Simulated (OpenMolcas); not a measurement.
**C₂H₅S: excited-state calculation (part 1 of 3)**

System: C₂H₅S, multiplicity 2, SMILES CC[S].
Method: NEVPT2/ANO-XS-VDZP, DKH2 (OpenMolcas 26.06).

The geometry comes from this level: GFN2-xTB.

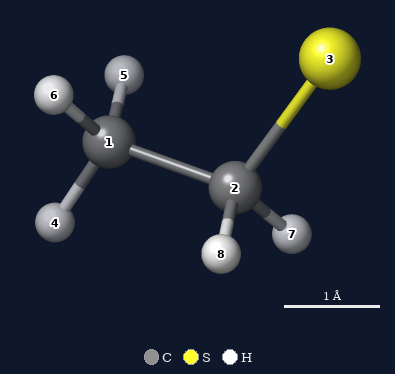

**Figure 1.** The input geometry (ball-and-stick view, seen at a tilt; atoms are numbered from 1 in the order of the input).

### Summary

```tsv
quantity	value
outcome	converged
total energy	−477.644262 hartree
basis functions	71
hardware	1 thread of Arm Neoverse V1, 24 GiB of memory available, shared host
wall time	5.4 s
peak memory	0.083 GiB
```

### Input file
```
* C2H5S NEVPT2

&GATEWAY
  XBAS
  C.ANO-XS-VDZP
  S.ANO-XS-VDZP
  H.ANO-XS-VDZP
  End of Basis
  ZMAT
  C1
  C2 1 1.519447
  S3 2 1.801748 1 112.11449
  H4 1 1.088124 2 109.80307 3 179.95614
  H5 1 1.087589 4 108.78414 2 121.00121
  H6 1 1.087621 5 108.4933 4 -118.18211
  H7 2 1.091469 1 111.09297 5 -59.41721
  H8 2 1.091441 7 108.75829 1 122.56912
  End of ZMAT
  RICD
  Finite

&SEWARD
  Relativistic=R02E00

&RASSCF
  FileOrb=$CurrDir/step2.RasOrb
  Spin=2
  Nactel=7 0 0
  Inactive=13
  Ras2=6
  CIRoot=3 3 1
  OrbListing=Nothing

&CASPT2
  PC-NEVPT2
  Multistate=all
```

Command:
```bash
export MOLCAS_MEM=1860
pymolcas step14.inp > step14.log
```

### The program's output
```
--- Start Module: gateway ---

                                              &GATEWAY

                       available to each process: 1.9 GB of memory, 1 thread

++    Symmetry information:
      ---------------------

                    Character Table for C1

                             E
                    a        1  x, y, xy, Rz, z, xz, Ry, yz, Rx, I
--

++    Basis set information:
      ----------------------

      Basis set label: C.ANO-XS...3S2P1D.

      Electronic valence basis set:
      ------------------
      Associated Effective Charge   6.000000 au
      Associated Actual Charge      6.000000 au
      Nuclear Model: Finite nucleus - Gaussian distribution
        Gaussian exponent, Xi/bohr**(-2):  6.80775E+08

      Shell  nPrim  nBasis  Cartesian Spherical Contaminant
         s       8       3        X
         p       4       2        X
         d       1       1                 X

      Basis set label: S.ANO-XS...4S3P1D.

      Electronic valence basis set:
      ------------------
      Associated Effective Charge  16.000000 au
      Associated Actual Charge     16.000000 au
      Nuclear Model: Finite nucleus - Gaussian distribution
        Gaussian exponent, Xi/bohr**(-2):  4.04080E+08

      Shell  nPrim  nBasis  Cartesian Spherical Contaminant
         s      11       4        X
         p       7       3        X
         d       1       1                 X

      Basis set label: H.ANO-XS...2S1P.

      Electronic valence basis set:
      ------------------
      Associated Effective Charge   1.000000 au
      Associated Actual Charge      1.000000 au
      Nuclear Model: Finite nucleus - Gaussian distribution
        Gaussian exponent, Xi/bohr**(-2):  2.12482E+09

      Shell  nPrim  nBasis  Cartesian Spherical Contaminant
         s       4       2        X
         p       1       1        X
--

++    Molecular structure info:
      -------------------------

                    ************************************************
                    **** Cartesian Coordinates / bohr, angstrom ****
                    ************************************************

     Center  Label                x              y              z                     x              y              z
        1      C1               0.000000       0.000000       0.000000              0.000000       0.000000       0.000000
        2      C2               0.000000       0.000000       2.871339              0.000000       0.000000       1.519447
        3      S3               3.154330       0.000000       4.153109              1.669200       0.000000       2.197730
        4      H4              -1.934654      -0.001481      -0.696636             -1.023775      -0.000784      -0.368644
        5      H5               0.963465      -1.667101      -0.718710              0.509844      -0.882192      -0.380325
        6      H6               0.960694       1.668774      -0.718709              0.508377       0.883077      -0.380324
        7      H7              -0.944462      -1.676672       3.613624             -0.499788      -0.887257       1.912247
        8      H8              -0.944598       1.676577       3.613519             -0.499860       0.887206       1.912192

                    ***************************************
                    *    InterNuclear Distances / bohr    *
                    ***************************************

               1 C1            2 C2            3 S3            4 H4            5 H5            6 H6
    1 C1       0.000000
    2 C2       2.871339        0.000000
    3 S3       5.215181        3.404810        0.000000
    4 H4       2.056256        4.058735        7.029778        0.000000
    5 H5       2.055245        4.073812        5.595868        3.342734        0.000000
    6 H6       2.055306        4.073841        5.597450        3.342646        3.335876        0.000000
    7 H7       4.094083        2.062577        4.461207        4.729174        4.733856        5.795752
    8 H8       4.093983        2.062525        4.461309        4.730066        5.795610        4.732694

               7 H7            8 H8
    7 H7       0.000000
    8 H8       3.353249        0.000000

                    *******************************************
                    *    InterNuclear Distances / angstrom    *
                    *******************************************

               1 C1            2 C2            3 S3            4 H4            5 H5            6 H6
    1 C1       0.000000
    2 C2       1.519447        0.000000
    3 S3       2.759755        1.801748        0.000000
    4 H4       1.088124        2.147790        3.719999        0.000000
    5 H5       1.087589        2.155768        2.961206        1.768899        0.000000
    6 H6       1.087621        2.155784        2.962043        1.768852        1.765270        0.000000
    7 H7       2.166495        1.091469        2.360769        2.502571        2.505049        3.066980
    8 H8       2.166443        1.091441        2.360823        2.503043        3.066905        2.504434

               7 H7            8 H8
    7 H7       0.000000
    8 H8       1.774463        0.000000

                    **************************************
                    *    Valence Bond Angles / degree    *
                    **************************************
                          Atom centers                 Phi
                      2 C2       1 C1       4 H4       109.80
                      2 C2       1 C1       5 H5       110.47
                      2 C2       1 C1       6 H6       110.47
                      4 H4       1 C1       5 H5       108.78
                      4 H4       1 C1       6 H6       108.78
                      5 H5       1 C1       6 H6       108.49
                      1 C1       2 C2       7 H7       111.09
                      1 C1       2 C2       8 H8       111.09
                      7 H7       2 C2       8 H8       108.76

           ***************************************************************
           *              Valence Dihedral Angles / degree               *
           ***************************************************************
                    Atom centers                       Phi1     Phi2     Theta
           4 H4       1 C1       2 C2       7 H7        109.80   111.09    60.56
           4 H4       1 C1       2 C2       8 H8        109.80   111.09   -60.65
           5 H5       1 C1       2 C2       7 H7        110.47   111.09   -59.42
           5 H5       1 C1       2 C2       8 H8        110.47   111.09   179.37
           6 H6       1 C1       2 C2       7 H7        110.47   111.09  -179.46
           6 H6       1 C1       2 C2       8 H8        110.47   111.09    59.33
--

            Nuclear Potential Energy             98.62392106 au

--- Stop Module: gateway /rc=_RC_ALL_IS_WELL_ ---

--- Start Module: seward ---

                                              &SEWARD

                       available to each process: 1.9 GB of memory, 1 thread

               SEWARD will generate:
                  Multipole Moment integrals up to order  2
                  Kinetic Energy integrals
                  Nuclear Attraction integrals (finite nuclei - Gaussian type)
                  One-Electron Hamiltonian integrals
                  Velocity integrals
                  Relativistic Douglas-Kroll-Hess integrals:
                    - Parametrization         : EXP
                    - DKH order of Hamiltonian: 2
                    - DKH order of Properties : 0
                         - multipole moment operators
                         - electric potential operators
                         - contact operators
                  Orbital angular momentum around (  1.6216   0.0000   2.8253 )
                  Velocity quadrupole around (  1.6216   0.0000   2.8253 )
                  RI decomposed two-electron repulsion integrals stored Cholesky style
                   - acCD auxiliary basis
                   - CD Threshold:   1.00E-04

                   Integrals are discarded if absolute value <: 1.00E-14
                   Integral cutoff threshold is set to       <: 1.00E-16

            Nuclear Potential Energy             98.62392106 au

      Basis set specifications :
      Symmetry species         a
      Basis functions           71

--- Stop Module: seward /rc=_RC_ALL_IS_WELL_ ---

--- Start Module: rasscf ---

                                              &RASSCF

                       available to each process: 1.9 GB of memory, 1 thread

      Header of the ONEINT file:
      --------------------------

      OrdInt status: non-squared

      Cartesian coordinates in angstrom:
      -----------------------------------------------------
      No.  Label        X            Y            Z
      -----------------------------------------------------
       1   C1         0.00000000   0.00000000   0.00000000
       2   C2         0.00000000   0.00000000   1.51944700
       3   S3         1.66919962   0.00000000   2.19773047
       4   H4        -1.02377489  -0.00078370  -0.36864372
       5   H5         0.50984367  -0.88219163  -0.38032511
       6   H6         0.50837724   0.88307729  -0.38032422
       7   H7        -0.49978782  -0.88725676   1.91224741
       8   H8        -0.49985956   0.88720638   1.91219211
      -----------------------------------------------------
      Nuclear repulsion energy =   98.62392106

++    Wave function specifications:
      -----------------------------

      Number of closed shell electrons          26
      Number of electrons in active shells       7
      Max number of holes in RAS1 space          0
      Max nr of electrons in RAS3 space          0
      Number of inactive orbitals               13
      Number of active orbitals                  6
      Number of secondary orbitals              52
      Spin quantum number                      0.5
      State symmetry                             1
--

++    Orbital specifications:
      -----------------------

      Symmetry species                           1
                                                 a
      Frozen orbitals                            0
      Inactive orbitals                         13
      Active orbitals                            6
      RAS1 orbitals                              0
      RAS2 orbitals                              6
      RAS3 orbitals                              0
      Secondary orbitals                        52
      Deleted orbitals                           0
      Number of basis functions                 71
--

++    CI expansion specifications:
      ----------------------------

      Number of CSFs                           210
      Number of determinants                   300
      Number of root(s) required                 3
      Root chosen for geometry opt.              3
      CI roots used                              1     2     3
      weights                                0.333 0.333 0.333
      highest root included in the CI            3
      max. size of the explicit Hamiltonian    200
--

++    Optimization specifications:
      ----------------------------

      RASSCF algorithm: LK RI/DF
      Maximum number of macro iterations       200
      Maximum number of SX iterations          100
      Threshold for RASSCF energy            1.000E-08
      Threshold for max MO rotation          1.000E-01
      Threshold for max BLB element          1.000E-04
      Level shift parameter                  5.000E-01
      Make Quasi-Newton update
--

      The MO-coefficients are taken from the file:
      step2.RasOrb
      Title: RASSCF average (pseudo-natural) orbitals

      Total molecular charge    0.00

      ************************************************************************************************************************
      *                                            Wave function control section                                             *
      ************************************************************************************************************************

                                         RASSCF iterations: Energy and convergence statistics
                                         ----------------------------------------------------

          iter iter root      energy       change     param      element    value   shift minimum  type update hh:mm:ss
 Nr of preliminary CI iterations:   2
        1   1    4    0  -477.22688434    0.00E+00   1.59E-04   15  44 1  1.52E-05   0.31   0.00    SX    NO    0:00:00
        2   1    4    0  -477.22688435   -8.69E-09   7.30E-05   15  44 1  4.97E-06   0.31   0.00    SX    NO    0:00:00
        3   1    3    0  -477.22688435   -1.77E-09   3.54E-05   15  30 1 -2.62E-06   0.31   0.00    SX    NO    0:00:00
        4   4    4    0  -477.22688473   -3.83E-07*  1.09E-04   15  44 1 -1.46E-05   0.31   0.00    SX    NO    0:00:00
        5   1    4    0  -477.22688474   -3.89E-09   1.03E-04   10  22 1  6.74E-06   0.31   1.52    QN   YES    0:00:00
      Convergence after  5 iterations
        6   3    4    0  -477.22688474   -2.27E-09   1.03E-04   10  38 1  3.78E-06   0.31   1.52    QN   YES    0:00:00
```
